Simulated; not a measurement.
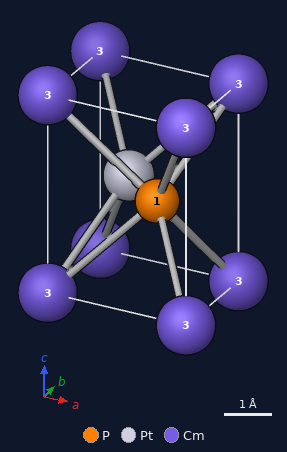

Solid CmPPt (built on the SmPPt-type type) (coarse preliminary run), before the relaxation. The picture is a ball-and-stick view of the cell of the calculation, seen slightly off an axis.

Case: volume 23.090 Å^3/atom.

Method: DFT PBEsol, scalar-relativistic, plane waves, PAW.

The input:
```yaml
crystal:
  lattice:
    - [4.265590691, 0.0, 0.0]
    - [-2.1327953455, 3.6941099006, 0.0]
    - [0.0, 0.0, 4.3959957042]
  atoms:
    - { symbol: P, position: [0.6666666667, 0.3333333333, 0.5] }
    - { symbol: Pt, position: [0.3333333333, 0.6666666667, 0.5] }
    - { symbol: Cm, position: [0.0, 0.0, 0.0], spin: 7.46 }
basis:
  ecutwfc: 420
  ecutrho_ratio: 4
kpoints:
  mp_grid: { grid: [6, 6, 4] }
hamiltonian:
  xc: pbesol
scf:
  occupations: { method: gaussian, width: 0.05 }
output:
  forces: true
  stress: true
  eigenvalues: true
  populations: true
magnetization:
  spin_polarized: true
relax:
  f_tol: 0.04
  max_steps: 40
  cell: { stress_tol: 0.4, fix: [volume] }
```

Command:
```bash
dft run input.yaml --threads 4 --pin off --max-ram 4096MiB --backend cpu --events-out ev --progress --plain --runs-dir out
```

Where does the relaxation end?

The atoms keep their places relative to the cell (all moves are under 0.005 Å). The drawn cell changes at constant volume: a = b 4.266 → 4.283 Å (+0.4 %), c 4.396 → 4.359 Å (−0.8 %). Among the contacts that change: P1–Pt2 2.463 → 2.473 Å, Pt2–Cm3 3.301 → 3.297 Å, P1–Cm3 3.301 → 3.297 Å. The space group stays P-6m2 (No. 187). The energy falls by 2.4 meV per cell of the calculation in 1 accepted move (2 points after the start). All forces vanish by symmetry, so only the cell relaxes. The pressure goes from −15.83 to −16.08 GPa. The SCF was repeated once at an unchanged geometry on a basis and grid sized afresh for the cell, which shifted the energy by less than 0.05 meV per cell of the calculation at most. The run may lie on a higher electronic state than the lowest, so the end point isn't shown to be the ground-state structure. The run took 15 s on 4 threads of Arm Neoverse N1 (shared host), peak memory 0.47 GiB.

The structure at the end:

```
P Pt Cm
1.0
     4.28350    0.00000    0.00000
    -2.14175    3.70962    0.00000
     0.00000    0.00000    4.35932
P Pt Cm
1 1 1
Cartesian
  2.1417 1.2365 2.1797
  0.0000 2.4731 2.1797
  4.2835 0.0000 0.0000
```
